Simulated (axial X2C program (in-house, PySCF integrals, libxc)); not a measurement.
RfBr: relativistic diatomic calculation

- system: RfBr, single determinant with Ω = 3/2.
- method: PBE0, two-component X2C with atomic mean-field Coulomb and Gaunt terms, Rf dyall-v2z, Br dyall-v2z (cores contracted) (axial X2C program (in-house, PySCF integrals, libxc))

### Results in brief

| quantity | value |
| --- | --- |
| outcome | converged |
| bond length rₑ | 2.544 Å |
| ωₑ | 218.7 cm⁻¹ |
| energy at the minimum | −41244.82792 hartree |
| depth below the fragments | 4.38 eV |
| hardware | 1 CPU thread, shared host |
| wall time | 24 s |

### Input
```
{"zs": [104, 35], "q": 0, "bas": ["dyall-v2z", "dyall-v2z"], "levels": ["PBE0", "HF", "BP86", "PBE50"], "cc": false, "r0": 2.71, "npts": 10, "nst": 2, "ntry": 6}
```

The line is the task of a batch: nuclear charges, charge, bases, the levels to run, a first guess of the distance and further settings. This report covers PBE0 with spin-orbit coupling. The log is that of the reference distance 2.553 Å, started from orbitals converged before.

The run was one of a batch that the task file lists, launched with:
```bash
python <driver script> task.json out
```

### The program's output
```
two-component X2C + atomic mean field  PBE0
basis functions 216  fitting functions 1251  grid points 5802
iter        total energy     max residual
   1     -41244.827901677     5.31e-06
   2     -41244.827901680     5.77e-06
   3     -41244.827901682     2.45e-06
converged
one-electron -57270.56743967  Coulomb 16031.09063680  exact exchange -174.47641199  xc functional -536.82032338  nuclear repulsion 754.48689689  atomic mean-field constant -48.54126033
```

### The points of the curve

```csv
R (Å),E (hartree),"dipole (D; origin at the first atom, positive when the second is positive)",highest filled (eV),lowest empty (eV)
2.221,−41244.795333,−0.96,−4.07,−1.89
2.323,−41244.814861,−1.34,−4.24,−2.00
2.400,−41244.822938,−1.67,−4.37,−2.09
2.476,−41244.826935,−2.03,−4.49,−2.19
2.553,−41244.827902,−2.43,−4.62,−2.28
2.642,−41244.826231,−2.92,−4.77,−2.40
2.732,−41244.822443,−3.43,−4.92,−2.51
2.847,−41244.815500,−4.11,−5.10,−2.66
2.987,−41244.805176,−4.97,−5.31,−2.84
3.191,−41244.788706,−6.21,−5.60,−3.09
```

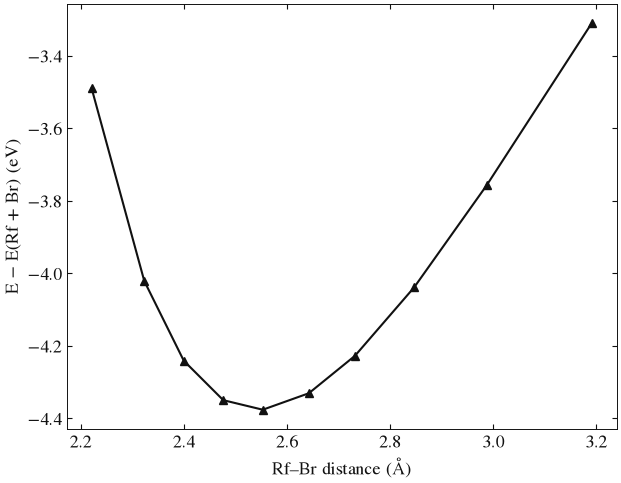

*Energy at 10 bond lengths, for one set of occupations held fixed; the line joins the points.*

A polynomial of degree 6 through 9 points gives rₑ = 2.544 Å, ωₑ = 218.7 cm⁻¹, ωₑxₑ = 0.41 cm⁻¹ and Bₑ = 0.04277 cm⁻¹. The minimum lies 4.38 eV below Rf + Br, each computed as one determinant at the same level.

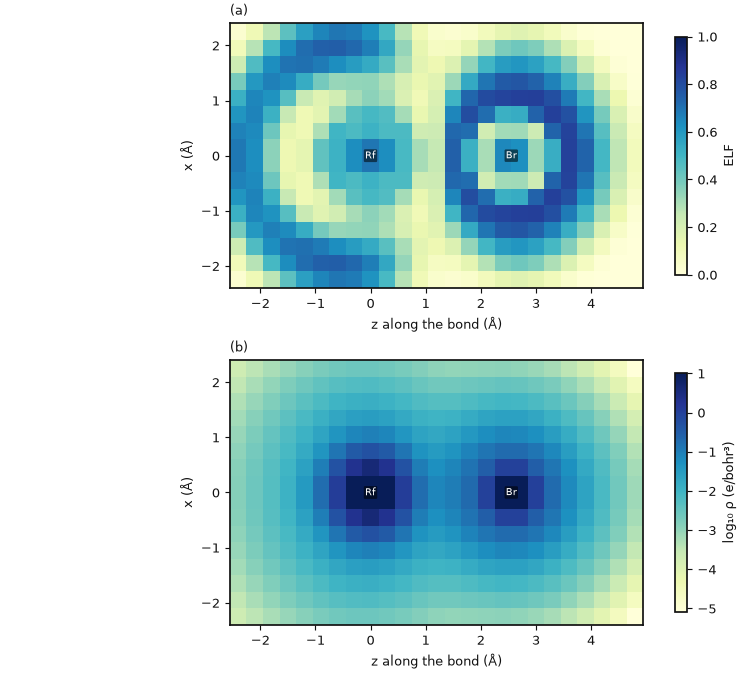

*(a) electron localisation function; (b) electron density on a logarithmic scale, in a plane that holds the axis, at 2.55 Å, on points 0.3 Å apart (one half computed, the other mirrored); the structure near the nuclei is finer than these points.*

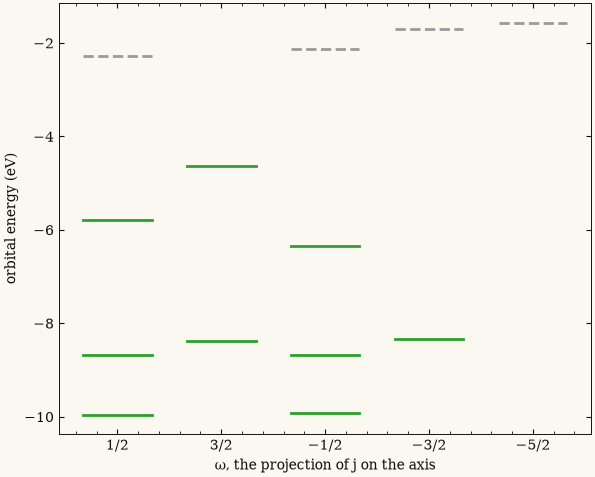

*Orbital energies near the frontier at 2.55 Å, filled (solid) and empty (dashed).*

The highest filled spinor (3/2; 98 % Rf d) lies at −4.62 eV, the lowest empty one (1/2; 63 % Rf d, 34 % Rf p) at −2.28 eV.
